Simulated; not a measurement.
Run report: SiCl4F, nudged elastic band

The run: nudged elastic band of SiCl4F, multiplicity 2. Method and program: UKS PBE-D4/def2-SVP.

It belongs to a series of runs on one base structure; here: band between the two ends. Figures and captions count atoms from 1; the log counts them from 0 in places.

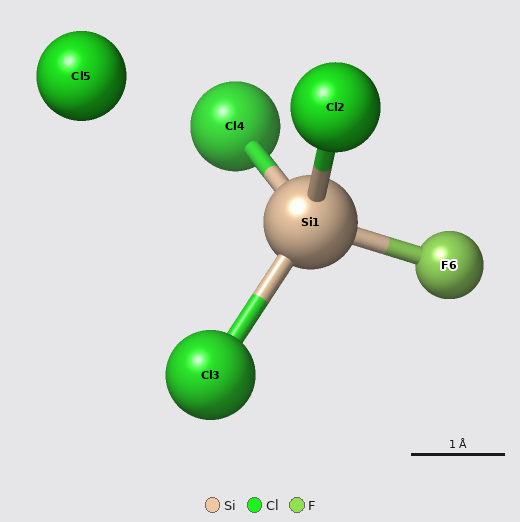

**Figure 1.** The input geometry (ball-and-stick view, seen at a tilt; atoms are numbered from 1 in the order of the input). Bond lengths as drawn: Cl–Si 2.03 to 2.08 Å and F–Si 1.62 Å.

### Summary

```tsv
quantity	value
outcome	converged
highest image above the start	1.682 eV
highest image above the end	0.000 eV
hardware	4 threads of Intel Xeon @ 2.90GHz (Ice Lake), 192 GiB of memory available, shared host
wall time	4.1 min (CPU time 15 min)
peak memory	0.26 GiB
```

### Notes

Whether the highest image is a saddle point, and of what order, was not checked.

### Input
```yaml
crystal:
  periodic: [false, false, false]
  atoms:
    - { symbol: Si, position_ang: [0.279264, 0.411714, 1.097343] }
    - { symbol: Cl, position_ang: [-1.105591, -1.03505, 1.664368] }
    - { symbol: Cl, position_ang: [1.961688, -0.452235, 0.35933] }
    - { symbol: Cl, position_ang: [-0.55639, 1.740846, -0.189806] }
    - { symbol: Cl, position_ang: [-1.225578, -1.844501, -0.97178] }
    - { symbol: F, position_ang: [0.648806, 1.179225, 2.472645] }
magnetization:
  spin_polarized: true
  initial_magnetization: 1
basis:
  gaussian: { orbitals: def2-SVP }
hamiltonian:
  xc: pbe
  dispersion: d4
neb:
  order_check: false
  images: 8
  f_tol: 0.03
  max_iterations: 60
  climbing: false
  final_atoms:
    - { symbol: Si, position_ang: [-0.13754492, -0.01449627, 0.20873876] }
    - { symbol: Cl, position_ang: [-1.02958645, 0.02751697, 2.09880745] }
    - { symbol: Cl, position_ang: [1.89057897, 0.00318608, 0.3452318] }
    - { symbol: Cl, position_ang: [-0.80696191, 1.63454643, -0.80192294] }
    - { symbol: Cl, position_ang: [-0.78346407, -1.72216742, -0.71621839] }
    - { symbol: F, position_ang: [0.86917737, 0.07141321, 3.29746332] }
  initial_path:
    images:
      - { positions_ang: [[0.279264, 0.411714, 1.097343], [-1.105591, -1.03505, 1.664368], [1.961688, -0.452235, 0.35933], [-0.55639, 1.740846, -0.189806], [-1.225578, -1.844501, -0.97178], [0.648806, 1.179225, 2.472645]] }
      - { positions_ang: [[0.23747794, 0.30288774, 0.85566036], [-0.9049418, -0.76647511, 1.81853556], [1.99974523, -0.46744844, 0.18922366], [-0.53435636, 1.73832748, -0.36348], [-1.20592086, -1.80530728, -0.90971587], [0.41019487, 0.99801461, 2.84187628]] }
      - { positions_ang: [[0.19569187, 0.19406148, 0.61397772], [-0.7042926, -0.49790021, 1.97270313], [2.03780245, -0.48266188, 0.01911732], [-0.51232273, 1.73580895, -0.537154], [-1.18626373, -1.76611357, -0.84765173], [0.17158373, 0.81680423, 3.21110756]] }
      - { positions_ang: [[0.15390581, 0.08523522, 0.37229509], [-0.50364339, -0.22932532, 2.12687069], [2.07585968, -0.49787532, -0.15098902], [-0.49028909, 1.73329043, -0.710828], [-1.16660659, -1.72691985, -0.7855876], [-0.0670274, 0.63559384, 3.58033884]] }
      - { positions_ang: [[0.11211974, -0.02359104, 0.13061245], [-0.30299419, 0.03924958, 2.28103826], [2.1139169, -0.51308876, -0.32109535], [-0.46825546, 1.7307719, -0.884502], [-1.14694946, -1.68772613, -0.72352347], [-0.30563854, 0.45438346, 3.94957011]] }
      - { positions_ang: [[0.06580764, -0.07094774, 0.03187865], [-0.29454924, 0.15731257, 2.32930931], [2.1060159, -0.46248642, -0.32266182], [-0.49609678, 1.71896084, -0.95251499], [-1.09782569, -1.67413351, -0.69512773], [-0.28115283, 0.33129326, 4.04121659]] }
      - { positions_ang: [[0.0149695, -0.05683487, 0.07609367], [-0.47830854, 0.12486367, 2.27168384], [2.05215667, -0.3460683, -0.15568842], [-0.57381306, 1.69785724, -0.91486698], [-1.01923528, -1.68614199, -0.7004004], [0.00642972, 0.26632325, 3.85527828]] }
      - { positions_ang: [[-0.03586864, -0.042722, 0.1203087], [-0.66206785, 0.09241477, 2.21405838], [1.99829744, -0.22965017, 0.01128499], [-0.65152935, 1.67675363, -0.87721897], [-0.94064488, -1.69815047, -0.70567306], [0.29401227, 0.20135323, 3.66933996]] }
      - { positions_ang: [[-0.08670678, -0.02860914, 0.16452373], [-0.84582715, 0.05996587, 2.15643292], [1.94443821, -0.11323204, 0.17825839], [-0.72924563, 1.65565003, -0.83957096], [-0.86205447, -1.71015894, -0.71094573], [0.58159482, 0.13638322, 3.48340164]] }
      - { positions_ang: [[-0.13754492, -0.01449627, 0.20873876], [-1.02958645, 0.02751697, 2.09880745], [1.89057897, 0.00318608, 0.3452318], [-0.80696191, 1.63454643, -0.80192294], [-0.78346407, -1.72216742, -0.71621839], [0.86917737, 0.07141321, 3.29746332]] }
```

Launch command:
```bash
dft run input.yaml --threads 4 --pin off --max-ram 5120MiB --backend cpu --events-out ev --progress --plain --runs-dir out
```

### Output
```
Engine: dft, x86_64-unknown-linux-gnu
Functional definition: PBE
  parameter kappa = 0.804
  parameter beta = 0.06672455060314922
  exchange = pbe_x(kappa = kappa, mu = beta*pi^2/3)
  correlation = pbe_c(beta = beta)
1124 factors; their error is unknown
mean field evaluation 1: about -60639.5601 eV, gradient 2.4e1 eV
mean field evaluation 2: about -60631.4219 eV, gradient 5.6e1 eV
mean field evaluation 4: about -60641.7890 eV, gradient 3.0e0 eV
mean field evaluation 8: about -60641.8381 eV, gradient 1.1e-1 eV
mean field evaluation 16: about -60641.7521 eV, gradient 1.1e-4 eV
mean field evaluation 32: about -60641.1905 eV, gradient 5.7e0 eV
mean field -60641.75213395 eV, -2228.5432864668 hartree, gradient 2.8e-5 eV, S^2 0.751298; 6 other end points of the search recorded, 0 dependent functions left out
the calculation of the forces begins
reference -60641.75216234 eV, -2228.5432875102 hartree; 46, 45 occupied and 58, 59 virtual orbitals, 1124 factors
1124 factors; their error is unknown
mean field evaluation 64: about -60640.0695 eV, gradient 6.4e-5 eV
mean field -60640.06947481 eV, -2228.4814498839 hartree, gradient 1.8e-5 eV, S^2 0.751157; 4 other end points of the search recorded, 0 dependent functions left out
[... from here on the field's lines of each further geometry are left out, up to the last ...]
NEB iter   1: max|band force component| = 8.971e0 eV/Å  barrier→ = 5.1063 eV  barrier← = 3.4239 eV  Δτ_max = 0.2000 Å  (803 SCF iters)
NEB iter   2: max|band force component| = 3.903e0 eV/Å  barrier→ = 2.9999 eV  barrier← = 1.3176 eV  Δτ_max = 0.2000 Å  (271 SCF iters)
NEB iter   3: max|band force component| = 2.144e0 eV/Å  barrier→ = 2.2795 eV  barrier← = 0.5972 eV  Δτ_max = 0.2000 Å  (276 SCF iters)
NEB iter   4: max|band force component| = 1.747e0 eV/Å  barrier→ = 2.1180 eV  barrier← = 0.4357 eV  Δτ_max = 0.2000 Å  (283 SCF iters)
NEB iter   5: max|band force component| = 1.264e0 eV/Å  barrier→ = 1.9565 eV  barrier← = 0.2742 eV  Δτ_max = 0.2000 Å  (289 SCF iters)
NEB iter   6: max|band force component| = 9.736e-1 eV/Å  barrier→ = 1.8074 eV  barrier← = 0.1251 eV  Δτ_max = 0.2000 Å  (292 SCF iters)
NEB iter   7: max|band force component| = 6.069e-1 eV/Å  barrier→ = 1.7323 eV  barrier← = 0.0499 eV  Δτ_max = 0.2000 Å  (300 SCF iters)
NEB iter   8: max|band force component| = 9.195e-1 eV/Å  barrier→ = 1.6883 eV  barrier← = 0.0060 eV  Δτ_max = 0.1005 Å  (298 SCF iters)
NEB iter   9: max|band force component| = 6.941e-1 eV/Å  barrier→ = 1.6823 eV  barrier← = 0.0000 eV  Δτ_max = 0.1004 Å  (278 SCF iters)
NEB iter  10: max|band force component| = 2.761e-1 eV/Å  barrier→ = 1.6823 eV  barrier← = 0.0000 eV  Δτ_max = 0.2000 Å  (274 SCF iters)
NEB iter  11: max|band force component| = 4.970e-1 eV/Å  barrier→ = 1.6823 eV  barrier← = 0.0000 eV  Δτ_max = 0.1003 Å  (283 SCF iters)
NEB iter  12: max|band force component| = 4.190e-1 eV/Å  barrier→ = 1.6823 eV  barrier← = 0.0000 eV  Δτ_max = 0.1002 Å  (273 SCF iters)
NEB iter  13: max|band force component| = 4.505e-1 eV/Å  barrier→ = 1.6823 eV  barrier← = 0.0000 eV  Δτ_max = 0.0501 Å  (277 SCF iters)
NEB iter  14: max|band force component| = 2.049e-1 eV/Å  barrier→ = 1.6823 eV  barrier← = 0.0000 eV  Δτ_max = 0.1000 Å  (266 SCF iters)
NEB iter  15: max|band force component| = 1.400e-1 eV/Å  barrier→ = 1.6823 eV  barrier← = 0.0000 eV  Δτ_max = 0.1002 Å  (266 SCF iters)
NEB iter  16: max|band force component| = 1.281e-1 eV/Å  barrier→ = 1.6823 eV  barrier← = 0.0000 eV  Δτ_max = 0.1004 Å  (265 SCF iters)
NEB iter  17: max|band force component| = 1.123e-1 eV/Å  barrier→ = 1.6823 eV  barrier← = 0.0000 eV  Δτ_max = 0.1002 Å  (270 SCF iters)
NEB iter  18: max|band force component| = 1.772e-1 eV/Å  barrier→ = 1.6823 eV  barrier← = 0.0000 eV  Δτ_max = 0.0280 Å  (271 SCF iters)
NEB iter  19: max|band force component| = 6.251e-2 eV/Å  barrier→ = 1.6823 eV  barrier← = 0.0000 eV  Δτ_max = 0.0063 Å  (246 SCF iters)
the calculation of the forces begins
reference -60640.11748412 eV, -2228.4832141934 hartree; 46, 45 occupied and 58, 59 virtual orbitals, 1124 factors
1124 factors; their error is unknown
mean field evaluation 1728: about -60640.0816 eV, gradient 1.8e-2 eV
mean field -60640.08163060 eV, -2228.4818966008 hartree, gradient 1.3e-5 eV, S^2 0.751178; 5 other end points of the search recorded, 0 dependent functions left out
the calculation of the forces begins
reference -60640.08165587 eV, -2228.4818975296 hartree; 46, 45 occupied and 58, 59 virtual orbitals, 1124 factors
NEB iter  20: max|band force component| = 2.616e-2 eV/Å  barrier→ = 1.6823 eV  barrier← = 0.0000 eV  Δτ_max = 0.0000 Å  (1079 SCF iters)
```

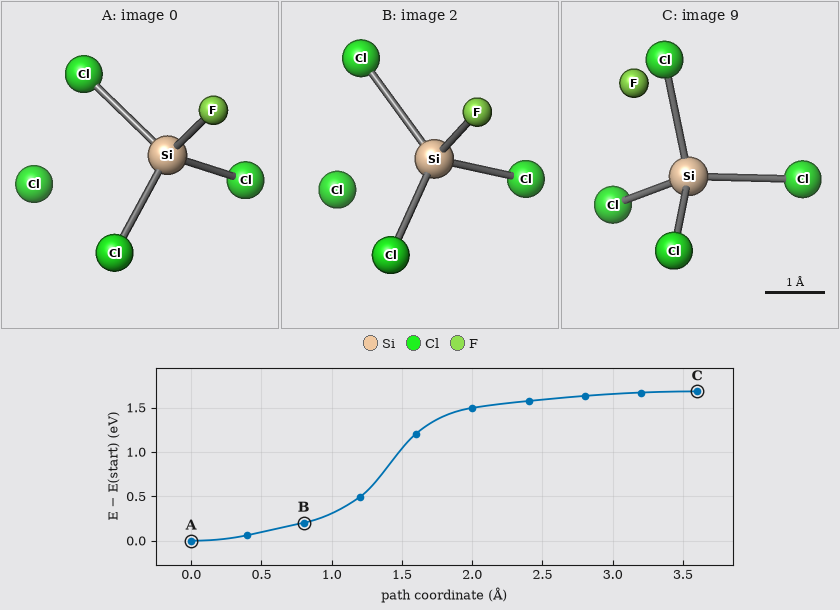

**Figure 2.** Images of the last band (counted from 0; ball-and-stick, seen at a tilt) above the energy along the path; the line is a cubic interpolation that uses the forces. No image lies above both ends; the end is 1.682 eV above the start. The path is 3.60 Å long. The band converged in 20 iterations.

```
Total energy: -60640.37054064 eV, -2228.4925138491 hartree
Atom 0 at    -0.137545    -0.014496     0.208739 Å, force     0.001492    -0.000196    -0.003039 eV/Å
Atom 1 at    -1.029586     0.027517     2.098807 Å, force    -0.000347    -0.000130     0.000226 eV/Å
Atom 2 at     1.890579     0.003186     0.345232 Å, force    -0.005947     0.000220     0.008870 eV/Å
Atom 3 at    -0.806962     1.634546    -0.801923 Å, force    -0.000986    -0.000952    -0.003066 eV/Å
Atom 4 at    -0.783464    -1.722167    -0.716218 Å, force    -0.001103     0.000928    -0.003030 eV/Å
Atom 5 at     0.869177     0.071413     3.297463 Å, force     0.006892     0.000130     0.000039 eV/Å
Dipole moment:    -0.223085    -0.011893    -0.404615 e Å
this run last wrote the band of iteration 20 to [file]
```

### The last band as extended XYZ (Å, eV, eV/Å)
```
6
Properties=species:S:1:pos:R:3:forces:R:3 image=0 energy=-60642.05284
Si    0.2793    0.4117    1.0973   -0.0042  -0.0108  -0.0138
Cl   -1.1056   -1.0351    1.6644   -0.0132  -0.0109   0.0222
Cl    1.9617   -0.4522    0.3593    0.0266  -0.0115  -0.0029
Cl   -0.5564    1.7408   -0.1898   -0.0128   0.0238  -0.0112
Cl   -1.2256   -1.8445   -0.9718    0.0007  -0.0004  -0.0086
F     0.6488    1.1792    2.4726    0.0029   0.0098   0.0143
6
Properties=species:S:1:pos:R:3:forces:R:3 image=1 energy=-60641.99079
Si    0.2325    0.3356    1.0061    0.0529   0.0929   0.1073
Cl   -1.1670   -1.0191    1.8099    0.0673  -0.0093  -0.1164
Cl    1.9476   -0.5126    0.3074   -0.0481  -0.0137   0.0204
Cl   -0.6176    1.7132   -0.2290    0.0085  -0.0297   0.0120
Cl   -1.0470   -1.6427   -0.8182   -0.1289  -0.1509  -0.1173
F     0.6537    1.1255    2.3559    0.0483   0.1106   0.0941
6
Properties=species:S:1:pos:R:3:forces:R:3 image=2 energy=-60641.85113
Si    0.1776    0.2313    0.8733    0.1124   0.1283   0.0961
Cl   -1.2327   -0.9896    1.9639   -0.0279  -0.1457  -0.2068
Cl    1.9948   -0.5080    0.2613   -0.0253  -0.0478  -0.0089
Cl   -0.6382    1.7328   -0.2604   -0.0093  -0.0225  -0.0062
Cl   -0.9246   -1.4856   -0.6362   -0.1080  -0.0605   0.0641
F     0.6254    1.0190    2.2301    0.0581   0.1483   0.0617
6
Properties=species:S:1:pos:R:3:forces:R:3 image=3 energy=-60641.55965
Si    0.0732    0.0970    0.7506    0.2008   0.4327   0.7718
Cl   -1.2483   -0.8675    2.1402   -0.5076  -0.5456  -0.2910
Cl    2.0294   -0.4478    0.2889    0.0380  -0.1400  -0.2169
Cl   -0.6200    1.7679   -0.2366   -0.0217   0.0030  -0.0572
Cl   -0.7881   -1.3944   -0.7138    0.1207   0.1384   0.3956
F     0.5561    0.8448    2.2028    0.1698   0.1115  -0.6023
6
Properties=species:S:1:pos:R:3:forces:R:3 image=4 energy=-60640.84558
Si    0.0182   -0.0197    0.5373    0.2033   0.2878   0.5933
Cl   -1.1238   -0.7677    2.1862   -0.3535  -0.3428   0.1083
Cl    2.0293   -0.3782    0.3693    0.1664  -0.0828  -0.0635
Cl   -0.6204    1.7856   -0.1872    0.0026   0.0724   0.0775
Cl   -0.7796   -1.3991   -0.8678    0.1259   0.2294   0.3399
F     0.4785    0.7792    2.3942   -0.1446  -0.1639  -1.0556
6
Properties=species:S:1:pos:R:3:forces:R:3 image=5 energy=-60640.55610
Si   -0.0439   -0.0911    0.3769    0.0321   0.0136   0.0660
Cl   -0.9698   -0.7438    2.1626   -0.0066  -0.0846   0.0298
Cl    1.9846   -0.2809    0.3299    0.0293  -0.0520   0.0004
Cl   -0.7028    1.7664   -0.1503    0.0227   0.0121   0.0827
Cl   -0.8085   -1.4485   -0.9786    0.0024   0.0468   0.0201
F     0.5426    0.7981    2.6917   -0.0800   0.0641  -0.1990
6
Properties=species:S:1:pos:R:3:forces:R:3 image=6 energy=-60640.47855
Si   -0.0763   -0.1077    0.2864    0.0089  -0.0116   0.0187
Cl   -1.0334   -0.5320    2.1039    0.0079  -0.0639   0.0093
Cl    1.9430   -0.3214    0.4006    0.0098  -0.0418  -0.0007
Cl   -0.6061    1.7618   -0.3364    0.0193   0.0072   0.0633
Cl   -0.8351   -1.5130   -1.0042   -0.0088   0.0248  -0.0144
F     0.6102    0.7123    2.9818   -0.0371   0.0852  -0.0762
6
Properties=species:S:1:pos:R:3:forces:R:3 image=7 energy=-60640.42116
Si   -0.1001   -0.0890    0.2416    0.0048  -0.0120   0.0083
Cl   -1.0709   -0.3117    2.0818    0.0046  -0.0536   0.0061
Cl    1.9156   -0.2834    0.4200    0.0030  -0.0343  -0.0010
Cl   -0.5954    1.7336   -0.5370    0.0151   0.0079   0.0465
Cl   -0.8509   -1.5899   -0.9356   -0.0093   0.0158  -0.0220
F     0.7040    0.5403    3.1613   -0.0182   0.0761  -0.0378
6
Properties=species:S:1:pos:R:3:forces:R:3 image=8 energy=-60640.38340
Si   -0.1227   -0.0579    0.2169    0.0006  -0.0071   0.0018
Cl   -1.0577   -0.1192    2.0861    0.0000  -0.0303   0.0017
Cl    1.8991   -0.1717    0.3926    0.0002  -0.0185   0.0009
Cl   -0.6746    1.6839   -0.7015    0.0077   0.0060   0.0207
Cl   -0.8436   -1.6670   -0.8251   -0.0063   0.0067  -0.0166
F     0.8017    0.3319    3.2630   -0.0022   0.0432  -0.0085
6
Properties=species:S:1:pos:R:3:forces:R:3 image=9 energy=-60640.37052
Si   -0.1375   -0.0145    0.2087    0.0015  -0.0002  -0.0030
Cl   -1.0296    0.0275    2.0988   -0.0003  -0.0001   0.0002
Cl    1.8906    0.0032    0.3452   -0.0059   0.0002   0.0089
Cl   -0.8070    1.6345   -0.8019   -0.0010  -0.0010  -0.0031
Cl   -0.7835   -1.7222   -0.7162   -0.0011   0.0009  -0.0030
F     0.8692    0.0714    3.2975    0.0069   0.0001   0.0000
```
